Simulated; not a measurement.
# 1T-NbSTe bilayer, like faces together: dipole of the cell against applied field, fitted and tested on a withheld row

System: 1T-NbSTe bilayer, like faces together, 2 Te, 2 Nb and 2 S in the cell. Cell as run: a = 3.413, b = 3.413, c = 27.388 Å, angles 90.0, 90.0, 120.0°, 6 atoms. From the study “1T-NbSTe bilayer (like faces together) in a perpendicular field”.

Method: plane-wave DFT, PBEsol-D3(BJ), built-in PAW; response to a field along the normal, atoms held. The program's warnings: xc potential rough in thin density. There is no gap over 0.03 eV, with or without the field. The first relaxation ran with spin and lost its moment, and the later runs have none; other magnetic states were not tried. Spin-orbit coupling is left out, which matters for the bands of elements this heavy.

Computed values, one withheld:

```tsv
applied field (V/Å)	dipole of the cell (e·Å)
-0.05	-0.0348
0	-0.0009
0.05	0.0330
0.1	?
0.2	0.1346
0.3	0.2025
```

**Question.** Choose a law, fit it, and give the withheld dipole of the cell (applied field = 0.1 V/Å).

**Law.** In a weak field the induced dipole is proportional to the field, so the points should lie on a straight line whose intercept is the permanent dipole. In symbols, p = c0 + c1 F, with dipole of the cell in e·Å.

**Fit.** Least squares on 5 rows: the means are 0.1 for F and 0.06688 for the value; the sums about the means are Sxx = 0.085 and Sxy = 0.05762. So c1 = Sxy/Sxx = 0.677882 and c0 = 0.06688 − c1 × 0.1 = -9.0824e-4.

```tsv
applied field (V/Å)	computed	fit	computed − fit
-0.05	-0.0348	-0.03480	0.00000
0	-0.0009	-0.00091	0.00001
0.05	0.0330	0.03299	0.00001
0.2	0.1346	0.13467	-0.00007
0.3	0.2025	0.20246	0.00004
```

The slope, 0.678 e Å²/V, is the response of the cell; times 14.40 eV Å it is a polarisability volume α of 9.76 Å³. Over the cell's area of 10.09 Å², 4πα/A = 12.2 Å, which in a slab model is d (1 − 1/ε).

**Prediction.** At applied field = 0.1 V/Å the law predicts 0.06688 e·Å. The computed value is 0.0669 e·Å, within one unit of its last digit of the prediction. The row lies between fitted rows, so this is an interpolation. The miss is of the size of the rounding of the printed values.

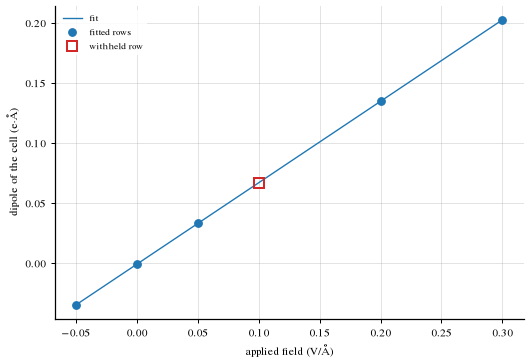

The rows, the fitted law and the withheld row.

Measured cost of this study's runs, whether or not they are used above (PBEsol-D3(BJ), NbTeS, 6 atoms, k-mesh 12×12×1, cutoff 420 eV), all on 4 threads of Arm Neoverse V2, shared host:

| run | runs | wall time |
| --- | --- | --- |
| SCF, bands and DOS | 2 | 22 s each |
| SCF and bands | 4 | 14 s each |

[Logs are printed without paths, hosts, clocks, repeated set-up lines and the standing remarks that a program may print on its own settings, such as how far it seeks lower states.]

[Hosts, paths, dates, database ids (printed as entryN), source tags and the programs' standing remarks are cut or masked in the printed files.]

[Maps of the electrostatic potential energy from the program leave out the sawtooth potential of an applied field or a dipole correction, so their vacuum need not be flat; planar profiles and work functions include it.]
